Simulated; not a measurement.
## H-type WTe2 bilayer (3R stacking): dipole of the cell against applied field, fitted and tested on a withheld row

System: H-type WTe2 bilayer (3R stacking), 4 Te and 2 W in the cell. Cell as run: a = 3.509, b = 3.509, c = 28.553 Å, angles 90.0, 90.0, 120.0°, 6 atoms. From the study “H-type WTe2 bilayer (3R stacking) in a perpendicular field”.

Method: plane-wave DFT, PBE-D3(BJ), built-in PAW; response to a field along the normal, atoms held. The program's warnings: xc potential rough in thin density. Semilocal functionals give gaps that are too small, and excitons are not included. The field series itself is without spin-orbit coupling.

Computed values, one withheld:

```tsv
applied field (V/Å)	dipole of the cell (e·Å)
-0.25	-0.1814
-0.03	-0.0178
0	0.0046
0.03	0.0269
0.15	?
0.25	0.1905
```

**Question.** What dipole of the cell should the row at applied field = 0.15 V/Å hold? Fit a suitable law to the other rows.

**Law.** In a weak field the induced dipole is proportional to the field, so the points should lie on a straight line whose intercept is the permanent dipole. In symbols, p = c0 + c1 F, with dipole of the cell in e·Å.

**Fit.** Least squares on 5 rows: the means are 0 for F and 0.00456 for the value; the sums about the means are Sxx = 0.1268 and Sxy = 0.094316. So c1 = Sxy/Sxx = 0.743817 and c0 = 0.00456 − c1 × 0 = 0.00456.

```tsv
applied field (V/Å)	computed	fit	computed − fit
-0.25	-0.1814	-0.18139	-0.00001
-0.03	-0.0178	-0.01775	-0.00005
0	0.0046	0.00456	0.00004
0.03	0.0269	0.02687	0.00003
0.25	0.1905	0.19051	-0.00001
```

The slope, 0.744 e Å²/V, is the response of the cell; times 14.40 eV Å it is a polarisability volume α of 10.7 Å³. Over the cell's area of 10.66 Å², 4πα/A = 12.6 Å, which in a slab model is d (1 − 1/ε).

**Prediction.** At applied field = 0.15 V/Å the law predicts 0.11613 e·Å. The computed value is 0.1161 e·Å, within one unit of its last digit of the prediction. The row lies between fitted rows, so this is an interpolation. The miss is of the size of the rounding of the printed values.

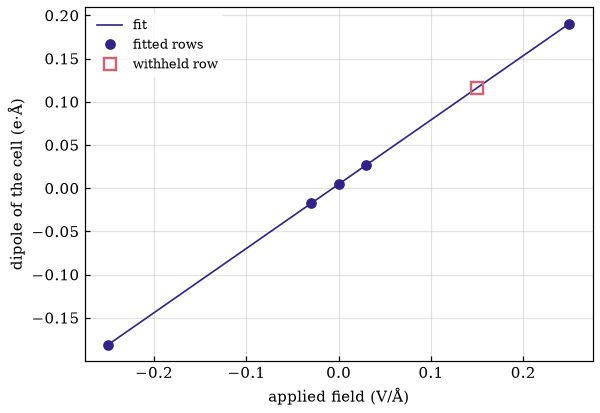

The rows, the fitted law and the withheld row.

Measured cost of this study's runs, whether or not they are used above (PBE-D3(BJ), Te2W, 6 atoms, k-mesh 18×18×1, cutoff 420 eV), all on 4 threads of AMD EPYC 9R14 (Zen 4), shared host:

| run | runs | wall time |
| --- | --- | --- |
| SCF, bands and DOS | 2 | 26 to 28 s each |
| SCF and bands | 4 | 18 to 19 s each |

[Logs are printed without paths, hosts, clocks, repeated set-up lines and the standing remarks that a program may print on its own settings, such as how far it seeks lower states.]

[Hosts, paths, dates, database ids (printed as entryN), source tags and the programs' standing remarks are cut or masked in the printed files.]

[Maps of the electrostatic potential energy from the program leave out the sawtooth potential of an applied field or a dipole correction, so their vacuum need not be flat; planar profiles and work functions include it.]
